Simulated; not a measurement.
```yaml
atoms:
  - { symbol: Si, position_ang: [-0.5814, -0.0857, 0.4742] }
  - { symbol: N, position_ang: [1.3273, 0.4379, 0.1605] }
  - { symbol: C, position_ang: [-1.2636, -0.7957, -0.9143] }
  - { symbol: H, position_ang: [1.8331, -0.3988, -0.1160] }
  - { symbol: H, position_ang: [-0.2870, -0.8872, 1.6872] }
  - { symbol: Cl, position_ang: [-1.0406, 1.8705, 1.0505] }
  - { symbol: H, position_ang: [1.7966, 0.8827, 0.9470] }
  - { symbol: H, position_ang: [1.3388, 1.0778, -0.6302] }
  - { symbol: H, position_ang: [-1.6726, -0.2376, -1.7469] }
  - { symbol: H, position_ang: [-1.4506, -1.8638, -0.9120] }
```

The product side of a reaction path; geometry: PBE0-D4/def2-TZVP.

All numbers below come from an electronic-structure code, RKS PBE0-D4/def2-TZVPP.

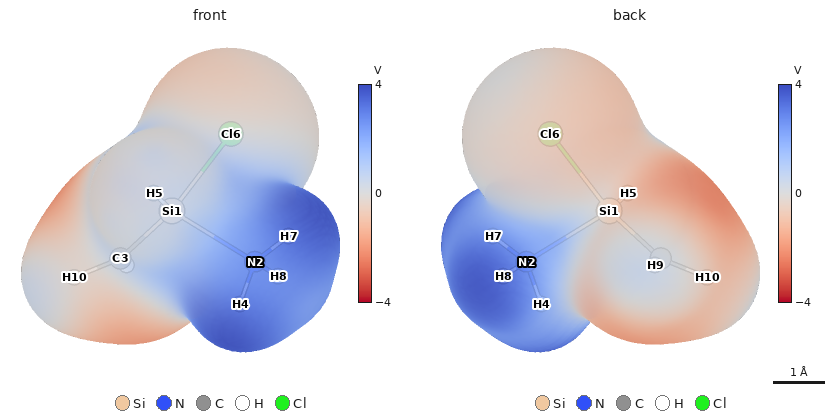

CH6ClNSi. The electrostatic potential painted on the density surface at 0.004 e/bohr³, seen from the front and from behind; red is negative and blue positive.

**Where is the surface potential most negative and most positive?**

The most negative region (about −2.3 V) lies over the π face of C3, the most positive (about +3.8 V) over H4, H7 and H8.

Cost: the PBE0-D4/def2-TZVPP run behind this (10 atoms in its input) took 1.9 s of wall time on 4 threads of Arm Neoverse V2. Launch command: `dft run in.yaml --threads 4 --pin off --events-out ev --progress --plain --max-ram 9574MiB`. The host was shared, so the time is rough. The program was a development build.
